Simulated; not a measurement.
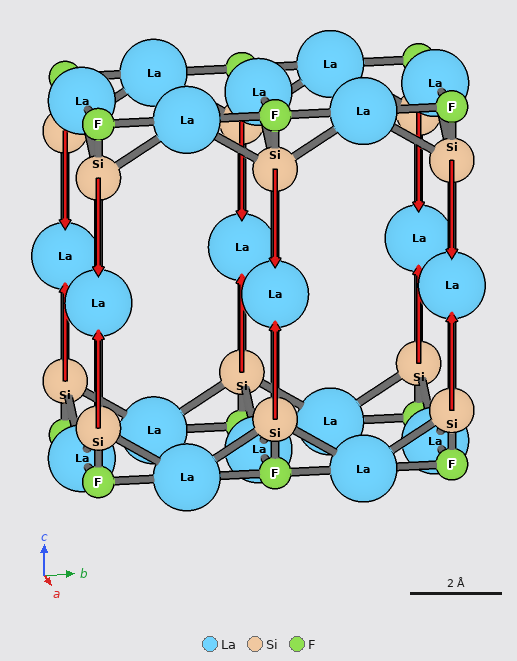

This is a relaxation of a crystal of La3Si2F (a generated structure, set up in P4/mmm) (coarse preliminary run). The starting structure is drawn; red arrows show the displacements (the part carried along by the change of the cell is left out), 3 times their true length.

The picture is a ball-and-stick view of the cell of the calculation, repeated 1 × 2 × 1 with one cell outlined, seen slightly off an axis.

Method: DFT PBE, scalar-relativistic, plane waves, PAW.

The input:
```yaml
crystal:
  lattice:
    - [3.99080141, 0.0, 0.0]
    - [0.0, 3.99080141, 0.0]
    - [0.0, 0.0, 8.23271919]
  atoms:
    - { symbol: La, position: [0.5, 0.0, 0.0] }
    - { symbol: La, position: [0.0, 0.5, 0.0] }
    - { symbol: La, position: [0.0, 0.0, 0.5] }
    - { symbol: Si, position: [0.0, 0.0, 0.1502053] }
    - { symbol: Si, position: [0.0, 0.0, 0.8497947] }
    - { symbol: F, position: [0.0, 0.0, 0.0] }
basis:
  ecutwfc: 420
kpoints:
  mp_grid: { grid: [4, 4, 2] }
hamiltonian:
  xc: pbe
scf:
  occupations: { method: gaussian, width: 0.1 }
  lower_state_search: "off"
output:
  forces: true
  stress: true
  eigenvalues: true
relax:
  adjacent_minimum: "off"
  f_tol: 0.04
  max_steps: 70
  cell: { stress_tol: 0.4 }
```

Command:
```bash
dft run input.yaml --threads 1 --pin off --max-ram 2560MiB --backend cpu --events-out ev --progress --plain --runs-dir out
```

Q: Describe the change and its energy.

A: The largest moves relative to the cell, 0.77 Å, are those of Si4 and Si5. Si4 goes along +c. La and F stay in place. Cell: a = b 3.991 → 5.001 Å (+25.3 %), c 8.233 → 9.818 Å (+19.3 %). Volume +87.2 %. Among the contacts that change: Si4–Si5 2.473 → 4.486 Å, La1–Si4 2.348 → 3.359 Å, Si4–F6 1.237 → 2.243 Å, La1–La2 2.822 → 3.536 Å. Bonds break, among them: Si4–F6 (1.24 → 2.24 Å), Si5–F6 (1.24 → 2.24 Å). Bond angles that change, for instance: Si4–La2–Si5 63.6° → 83.8°, Si4–La2–Si4 116.4° → 96.2°, La1–Si4–La1 116.4° → 96.2°. The space group stays P4/mmm (No. 123). After 9 accepted moves (11 points after the start) the energy has fallen by 6146 meV per atom. The largest force component goes from 54 to 0.0061 eV/Å. The pressure goes from 113.93 to 0.25 GPa. At 2 points the geometry stayed and the basis and grid were re-selected for the new cell (energy shift of 139 meV per atom at most each time). Cost: 3.7 min on 1 thread of AMD EPYC (Zen 3), with other jobs on the host, peak memory 0.52 GiB.

Limits of the set-up: the k-point mesh is coarse for a cell with partly filled bands.
